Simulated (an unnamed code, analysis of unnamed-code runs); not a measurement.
# Preparing MgF2 (P4_2/mnm) as a host crystal, part 2 of 2

Aim: the runs on the perfect crystal MgF2 (P4_2/mnm) that a defect calculation needs first.

unnamed code; plane-wave PAW DFT, PBEsol; single point of the host's primitive cell on a dense mesh (the session's first sound run).

So far: The structure; Primitive cell on a dense mesh; Self-consistent run; Defect free supercell relaxed from its symmetric sites.

The structure was built from a prototype and need not be the compound's stable phase.

## Step 5: Defect free supercell relaxed from displaced atoms

This step: plane-wave PAW DFT, PBEsol; relaxation of the defect-free supercell from random displacements, a test of the host's stability (unnamed code).

pristine.rattled/input.yaml reads:

```yaml
crystal:
  lattice:
    - [0.0, 9.277031, 6.1247016]
    - [9.277031, 0.0, 6.1247016]
    - [9.277031, 9.277031, 0.0]
  atoms:
    - { symbol: Mg, position: [0.0, 0.0, 0.0] }
    - { symbol: Mg, position: [0.25, 0.25, 0.25] }
    - { symbol: Mg, position: [0.125, 0.125, 0.125] }
    - { symbol: Mg, position: [0.375, 0.375, 0.375] }
    - { symbol: F, position: [0.0, 0.0, 0.1516902] }
    - { symbol: F, position: [0.25, 0.25, 0.4016902] }
    - { symbol: F, position: [0.0, 0.0, 0.3483098] }
    - { symbol: F, position: [0.25, 0.25, 0.0983098] }
    - { symbol: F, position: [0.0266902, 0.2233098, 0.375] }
    - { symbol: F, position: [0.2766902, 0.4733098, 0.125] }
    - { symbol: F, position: [0.2233098, 0.0266902, 0.375] }
    - { symbol: F, position: [0.4733098, 0.2766902, 0.125] }
    - { symbol: Mg, position: [0.0, 0.0, 0.5] }
    - { symbol: Mg, position: [0.25, 0.25, 0.75] }
    - { symbol: Mg, position: [0.125, 0.125, 0.625] }
    - { symbol: Mg, position: [0.375, 0.375, 0.875] }
    - { symbol: F, position: [0.0, 0.0, 0.6516902] }
    - { symbol: F, position: [0.25, 0.25, 0.9016902] }
    - { symbol: F, position: [0.0, 0.0, 0.8483098] }
    - { symbol: F, position: [0.25, 0.25, 0.5983098] }
    - { symbol: F, position: [0.0266902, 0.2233098, 0.875] }
    - { symbol: F, position: [0.2766902, 0.4733098, 0.625] }
    - { symbol: F, position: [0.2233098, 0.0266902, 0.875] }
    - { symbol: F, position: [0.4733098, 0.2766902, 0.625] }
    - { symbol: Mg, position: [0.0, 0.5, 0.0] }
    - { symbol: Mg, position: [0.25, 0.75, 0.25] }
    - { symbol: Mg, position: [0.125, 0.625, 0.125] }
    - { symbol: Mg, position: [0.375, 0.875, 0.375] }
    - { symbol: F, position: [0.0, 0.5, 0.1516902] }
    - { symbol: F, position: [0.25, 0.75, 0.4016902] }
[... 60 atom lines left out ...]
    - { symbol: F, position: [0.5, 0.5, 0.8483098] }
    - { symbol: F, position: [0.75, 0.75, 0.5983098] }
    - { symbol: F, position: [0.5266902, 0.7233098, 0.875] }
    - { symbol: F, position: [0.7766902, 0.9733098, 0.625] }
    - { symbol: F, position: [0.7233098, 0.5266902, 0.875] }
    - { symbol: F, position: [0.9733098, 0.7766902, 0.625] }
basis:
  ecutwfc: 420
  xc_grid: 2
hamiltonian:
  xc: pbesol
kpoints:
  mp_grid: { grid: [1, 1, 1] }
scf:
  occupations: { method: fermi_dirac, width: 0.01 }
  max_iter: 80
output:
  forces: true
relax:
  f_tol: 0.01
  max_steps: 120
  random_displacement: { amplitude: 0.08, seed: 57 }
checkpoint:
  write: "../pristine.rattled.run"
  compress: false
  write_wavefunctions: false
  write_every: 100000
```

Launch:

```console
> dft run input.yaml --threads 4 --pin off --max-ram 14131MiB --backend cpu --events-out ev --progress --plain --runs-dir out
```

Numbers of over 12 decimals in the logs are rounded to 6 here.

The log of the run:

```text
[...]
Crystal: 96 atoms, lattice volume = 1054.224 Å³
Basis set: ecut = 420 eV, 20585 PW (Γ), exchange–correlation on 150×150×180 points (8 copies of the dense FFT grid, shifted against one another)
Bands: 480, of which v1, the nominal top of the filled ones, is band 384 counted from 1 (383 counted from 0)
Symmetry: 1 space group operations
k-points: 1
[...]
SCF iter   1: F=—  HF=-112571.912387 eV  |F-HF|=—  |Δ(HF+E_count)|=         —  Δρ=1.44e-2  dr2=1.30e0  ethr=1.77e-3  ⟨swp⟩=6.0  Hψ=2053  notcnv=0  defer=24
[...]
SCF iter   7: F=-112571.502855 eV  HF=-112571.502855 eV  |F-HF|=7.65e-8  |Δ(HF+E_count)|=   1.58e-6  Δρ=3.95e-6  dr2=1.80e-7  ethr=3.26e-10  ⟨swp⟩=3.0  Hψ=1252  notcnv=0
SCF 1 converged in 7 iterations: F = -112571.502855 eV  dr2 = 1.80e-7
[...]
relax step   1: F+E_penalty+E_count = -112571.50285519 eV  Δ(F+E_penalty+E_count) = +0.000e0 eV  max|allowed force component| = 1.277e0 eV/Å  Δτ_max = 0.0000 Å  (7 SCF iters, dr2 threshold 2.50e-6 eV, accepted)
[... the SCF cycles and remarks between the steps are left out from here to the last step ...]
relax step   2: F+E_penalty+E_count = -112572.90272403 eV  Δ(F+E_penalty+E_count) = -1.400e0 eV  max|allowed force component| = 9.093e-1 eV/Å  Δτ_max = 0.0657 Å  (5 SCF iters, dr2 threshold 1.00e-4 eV, accepted)
relax step   3: F+E_penalty+E_count = -112574.19752064 eV  Δ(F+E_penalty+E_count) = -1.295e0 eV  max|allowed force component| = 1.412e-2 eV/Å  Δτ_max = 0.0742 Å  (6 SCF iters, dr2 threshold 5.17e-5 eV, accepted)
relax step   4: F+E_penalty+E_count = -112574.19752473 eV  Δ(F+E_penalty+E_count) = -4.093e-6 eV  max|allowed force component| = 1.407e-2 eV/Å  Δτ_max = 0.0000 Å  (4 SCF iters, accepted)
SCF iter   1: F=—  HF=-112574.197067 eV  |F-HF|=—  |Δ(HF+E_count)|=         —  Δρ=5.31e-4  dr2=1.19e-3  ethr=3.24e-6  ⟨swp⟩=5.0  Hψ=803  notcnv=0  defer=91
[...]
SCF iter   5: F=-112574.198023 eV  HF=-112574.198023 eV  |F-HF|=1.91e-8  |Δ(HF+E_count)|=   1.73e-7  Δρ=3.55e-6  dr2=6.82e-8  ethr=1.30e-11  ⟨swp⟩=3.0  Hψ=1577  notcnv=0
SCF 5 converged in 5 iterations: F = -112574.198023 eV  dr2 = 6.82e-8
relax step   5: F+E_penalty+E_count = -112574.19802301 eV  Δ(F+E_penalty+E_count) = -4.983e-4 eV  max|allowed force component| = 4.721e-4 eV/Å  Δτ_max = 0.0058 Å  (5 SCF iters, accepted)
SCF converged after 5 iterations
Free energy (F): -112574.198023 eV
[...]
Internal energy: -112574.198023 eV  (E = F + TS)
E sigma→0 (E₀):  -112574.198023 eV
Fermi energy:    5.704552 eV
[...]
--- Forces (eV/Å), atoms counted from 1 ---
  atom   1  Mg     0.00000818     0.00011180     0.00004475
  atom   2  Mg    -0.00007353     0.00000458    -0.00008557
  atom   3  Mg     0.00004946     0.00004834    -0.00004995
  atom   4  Mg     0.00005530    -0.00001008    -0.00009198
  atom   5  F     -0.00000201     0.00003446    -0.00000698
  atom   6  F     -0.00014156     0.00018687    -0.00021644
  atom   7  F      0.00010794    -0.00015171    -0.00015400
  atom   8  F      0.00006998     0.00000063     0.00000450
  atom   9  F     -0.00004582     0.00008646    -0.00000949
  atom  10  F      0.00023915     0.00029589    -0.00017292
  atom  11  F     -0.00043354    -0.00026785    -0.00000862
  atom  12  F      0.00006035     0.00004212     0.00009016
  atom  13  Mg    -0.00014656    -0.00012503    -0.00015784
  atom  14  Mg    -0.00010747     0.00026570     0.00013290
  atom  15  Mg     0.00010827     0.00002293     0.00001872
  atom  16  Mg    -0.00000962     0.00003599    -0.00005706
  atom  17  F     -0.00021156     0.00001184    -0.00002279
  atom  18  F     -0.00019677     0.00017963    -0.00007638
  atom  19  F      0.00017889    -0.00044680    -0.00013338
  atom  20  F     -0.00005065     0.00001866    -0.00006769
  atom  21  F      0.00001687     0.00003127     0.00001579
  atom  22  F      0.00002341     0.00021329    -0.00018716
  atom  23  F     -0.00024595    -0.00008650    -0.00018375
  atom  24  F     -0.00023743     0.00000531     0.00015715
  atom  25  Mg     0.00009824     0.00012606     0.00013775
  atom  26  Mg    -0.00000278     0.00010549    -0.00007057
  atom  27  Mg    -0.00000047     0.00011798     0.00012082
  atom  28  Mg     0.00000689     0.00003392     0.00021290
  atom  29  F     -0.00001639     0.00008481     0.00007547
  atom  30  F     -0.00026914     0.00015150     0.00012623
  atom  31  F      0.00034420    -0.00022970     0.00009682
  atom  32  F      0.00015673    -0.00012726     0.00006886
  atom  33  F      0.00016199    -0.00001465     0.00012945
  atom  34  F      0.00011270     0.00013693     0.00011053
  atom  35  F      0.00010349    -0.00012711    -0.00012781
  atom  36  F      0.00003735    -0.00006641    -0.00000125
  atom  37  Mg     0.00032271    -0.00026785    -0.00005613
  atom  38  Mg    -0.00025544    -0.00000029     0.00002866
  atom  39  Mg    -0.00018902    -0.00011037     0.00004534
  atom  40  Mg    -0.00009871     0.00000673    -0.00000083
[...]
atom  85  Mg    -0.00006766     0.00007408     0.00014574
  atom  86  Mg    -0.00015596     0.00019719    -0.00014228
  atom  87  Mg     0.00009309    -0.00002279    -0.00004663
  atom  88  Mg    -0.00019417    -0.00012235     0.00013918
  atom  89  F     -0.00003204     0.00003386     0.00004838
  atom  90  F     -0.00032792     0.00009634    -0.00003676
  atom  91  F      0.00039171    -0.00024926    -0.00006992
  atom  92  F      0.00003205    -0.00013406    -0.00017370
  atom  93  F      0.00022548     0.00030343    -0.00001520
  atom  94  F     -0.00010426     0.00000738    -0.00010375
  atom  95  F     -0.00015115    -0.00008212    -0.00017232
  atom  96  F     -0.00030082    -0.00015999     0.00001626
  max |Σ_I F_I| component: 1.24e-4 eV/Å
--- Relaxed structure (5 steps of the walk, 5 accepted, 0 SCFs on fresh bases) ---
  F+E_penalty+E_count = -112574.19802301 eV   max|allowed force component| = 4.721e-4 eV/Å
  atoms:
    - { symbol: Mg, position: [0.000559, 0.000330, -0.000630] }
    - { symbol: Mg, position: [0.250554, 0.250352, 0.249358] }
    - { symbol: Mg, position: [0.125561, 0.125341, 0.124359] }
    - { symbol: Mg, position: [0.375571, 0.375336, 0.374356] }
    - { symbol: F, position: [0.000541, 0.000355, 0.151086] }
    - { symbol: F, position: [0.250535, 0.250380, 0.401072] }
    - { symbol: F, position: [0.000598, 0.000314, 0.347642] }
    - { symbol: F, position: [0.250578, 0.250317, 0.097643] }
    - { symbol: F, position: [0.027274, 0.223623, 0.374343] }
    - { symbol: F, position: [0.277289, 0.473633, 0.124308] }
    - { symbol: F, position: [0.223838, 0.027069, 0.374402] }
    - { symbol: F, position: [0.473833, 0.277054, 0.124382] }
    - { symbol: Mg, position: [0.000560, 0.000345, 0.499369] }
    - { symbol: Mg, position: [0.250539, 0.250354, 0.749363] }
    - { symbol: Mg, position: [0.125567, 0.125338, 0.624358] }
    - { symbol: Mg, position: [0.375559, 0.375343, 0.874361] }
    - { symbol: F, position: [0.000531, 0.000362, 0.651094] }
    - { symbol: F, position: [0.250523, 0.250382, 0.901078] }
    - { symbol: F, position: [0.000608, 0.000299, 0.847644] }
    - { symbol: F, position: [0.250575, 0.250329, 0.597638] }
    - { symbol: F, position: [0.027263, 0.223613, 0.874350] }
    - { symbol: F, position: [0.277276, 0.473634, 0.624332] }
    - { symbol: F, position: [0.223841, 0.027075, 0.874386] }
    - { symbol: F, position: [0.473821, 0.277059, 0.624393] }
    - { symbol: Mg, position: [0.000560, 0.500333, -0.000638] }
    - { symbol: Mg, position: [0.250557, 0.750340, 0.249362] }
    - { symbol: Mg, position: [0.125553, 0.625339, 0.124363] }
    - { symbol: Mg, position: [0.375545, 0.875337, 0.374375] }
    - { symbol: F, position: [0.000528, 0.500360, 0.151084] }
    - { symbol: F, position: [0.250516, 0.750373, 0.401090] }
    - { symbol: F, position: [0.000600, 0.500295, 0.347641] }
    - { symbol: F, position: [0.250579, 0.750315, 0.097643] }
    - { symbol: F, position: [0.027279, 0.723605, 0.374345] }
    - { symbol: F, position: [0.277277, 0.973618, 0.124333] }
    - { symbol: F, position: [0.223858, 0.527062, 0.374372] }
    - { symbol: F, position: [0.473836, 0.777053, 0.124386] }
    - { symbol: Mg, position: [0.000580, 0.500322, 0.499357] }
    - { symbol: Mg, position: [0.250549, 0.750350, 0.749369] }
    - { symbol: Mg, position: [0.125548, 0.625344, 0.624371] }
    - { symbol: Mg, position: [0.375553, 0.875347, 0.874362] }
    - { symbol: F, position: [0.000547, 0.500352, 0.651081] }
    - { symbol: F, position: [0.250503, 0.750397, 0.901084] }
    - { symbol: F, position: [0.000585, 0.500303, 0.847647] }
    - { symbol: F, position: [0.250576, 0.750315, 0.597654] }
    - { symbol: F, position: [0.027267, 0.723614, 0.874345] }
    - { symbol: F, position: [0.277295, 0.973630, 0.624319] }
    - { symbol: F, position: [0.223842, 0.527069, 0.874393] }
    - { symbol: F, position: [0.473833, 0.777048, 0.624407] }
    - { symbol: Mg, position: [0.500557, 0.000334, -0.000638] }
    - { symbol: Mg, position: [0.750559, 0.250336, 0.249355] }
    - { symbol: Mg, position: [0.625550, 0.125331, 0.124359] }
    - { symbol: Mg, position: [0.875553, 0.375340, 0.374363] }
    - { symbol: F, position: [0.500520, 0.000345, 0.151095] }
    - { symbol: F, position: [0.750527, 0.250371, 0.401077] }
    - { symbol: F, position: [0.500592, 0.000306, 0.347640] }
    - { symbol: F, position: [0.750574, 0.250308, 0.097640] }
    - { symbol: F, position: [0.527281, 0.223608, 0.374337] }
    - { symbol: F, position: [0.777281, 0.473616, 0.124326] }
    - { symbol: F, position: [0.723854, 0.027059, 0.374380] }
    - { symbol: F, position: [0.973836, 0.277053, 0.124387] }
    - { symbol: Mg, position: [0.500574, 0.000326, 0.499358] }
    - { symbol: Mg, position: [0.750553, 0.250344, 0.749357] }
    - { symbol: Mg, position: [0.625550, 0.125349, 0.624356] }
    - { symbol: Mg, position: [0.875550, 0.375339, 0.874361] }
[...]
- { symbol: Mg, position: [0.500570, 0.500337, -0.000648] }
    - { symbol: Mg, position: [0.750542, 0.750339, 0.249378] }
    - { symbol: Mg, position: [0.625561, 0.625336, 0.124360] }
    - { symbol: Mg, position: [0.875572, 0.875336, 0.374364] }
[...]
- { symbol: F, position: [0.527264, 0.723614, 0.374356] }
    - { symbol: F, position: [0.777278, 0.973618, 0.124325] }
    - { symbol: F, position: [0.723833, 0.527058, 0.374399] }
    - { symbol: F, position: [0.973822, 0.777047, 0.124416] }
    - { symbol: Mg, position: [0.500552, 0.500336, 0.499368] }
    - { symbol: Mg, position: [0.750549, 0.750359, 0.749362] }
    - { symbol: Mg, position: [0.625568, 0.625339, 0.624358] }
    - { symbol: Mg, position: [0.875554, 0.875339, 0.874378] }
    - { symbol: F, position: [0.500539, 0.500359, 0.651083] }
    - { symbol: F, position: [0.750522, 0.750382, 0.901085] }
    - { symbol: F, position: [0.500610, 0.500299, 0.847633] }
    - { symbol: F, position: [0.750588, 0.750323, 0.597640] }
    - { symbol: F, position: [0.527270, 0.723621, 0.874331] }
    - { symbol: F, position: [0.777280, 0.973636, 0.624336] }
    - { symbol: F, position: [0.723848, 0.527076, 0.874376] }
    - { symbol: F, position: [0.973830, 0.777064, 0.624400] }
```

Run time: 53 s. Hardware: 4 threads of Arm Neoverse V1, shared host; peak memory 1.6 GiB.

The steps of the relaxation:

```csv
step,energy less that of the first step (eV),largest force component (eV/Å)
1,0.0000,1.2772
2,-1.3999,0.9093
3,-2.6947,0.0141
4,-2.6947,0.0141
5,-2.6952,0.0005
```

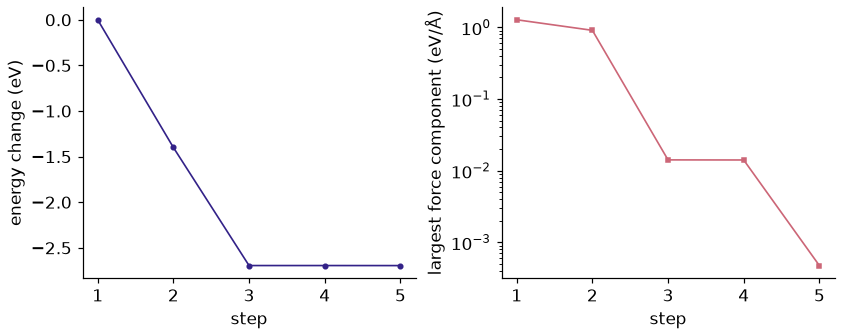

Energy and largest force along the relaxation.

The relaxation ends 28 meV an atom lower than the displaced start, with a largest force component of 4.7e-4 eV/Å.

## Step 6: What came out

| Quantity | Value |
| --- | --- |
| supercell relaxed in its symmetry less the displaced and relaxed one | 0.000 eV |
| energy an atom at the zone centre alone less that on the dense mesh | 0.001 eV |

Step 5: The energy fell by 2.695 eV from the randomly displaced start; the atoms end within 0.005 Å of the sites as typed, once the mean shift is taken out. The displaced cell ends within 0.01 eV of the symmetric one relaxed in its symmetry, so no lower structure shows in this supercell. All at zero temperature.

[Logs are printed without paths, hosts, clocks, repeated set-up lines and the standing remarks that a program may print on its own settings, such as how far it seeks lower states.]

[Hosts, paths, dates, database ids (printed as entryN), source tags and the programs' standing remarks are cut or masked in the printed files.]

[Runs of the host that timed out are not shown.]

[For some hosts the program warned that the k-mesh of the response run may be too coarse for force constants and the static dielectric constant; such warnings are not always shown.]
